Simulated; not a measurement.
# How bonds meet in 67SiO₂–28SrO–6Al₂O₃ (mol %) glass

A 67SiO₂–28SrO–6Al₂O₃ (mol %) glass at 3.06 g/cm³. The cell comes from a melt at 4000 K, run with the pair potential of Pedone and co-workers (2006) and cooled to 300 K at 10 K/ps. After that the atoms were relaxed with RPBE in the fixed cell. At this density RPBE finds a pressure of 2.3 GPa: the cell would rather grow.

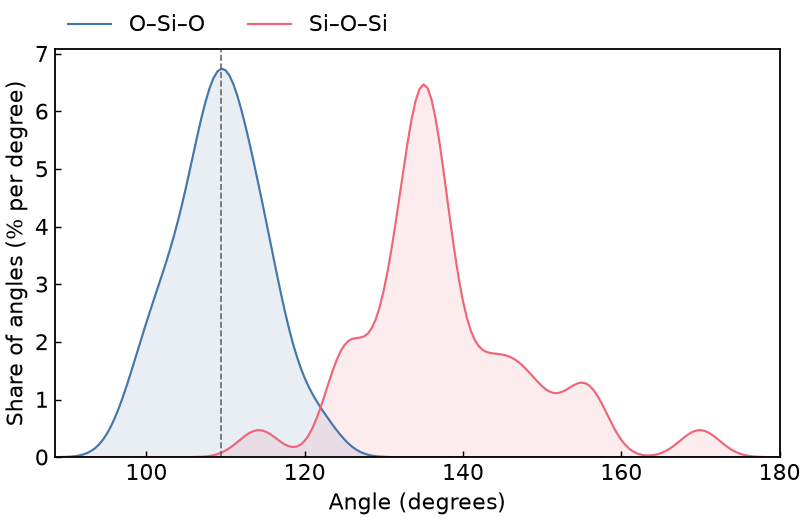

The O–Si–O angles average 109.3° with a standard deviation of 5.6°; every Si atom has four neighbours, and a regular tetrahedron has 109.5° (dashed). The Si–O–Si angles average 137.7° with a standard deviation of 10.6°. The order is thus within the units; the joints between them vary far more. The curves are smoothed by 2.5°.

Values given without a source come from calculations.

Run time: 3.6 min on 4 threads of Intel Xeon Platinum 8488C (Sapphire Rapids), shared host (relaxation of atoms, RPBE, Sr5Al2Si12O32, 102 atoms, k-mesh 1×1×1, cutoff 420 eV).
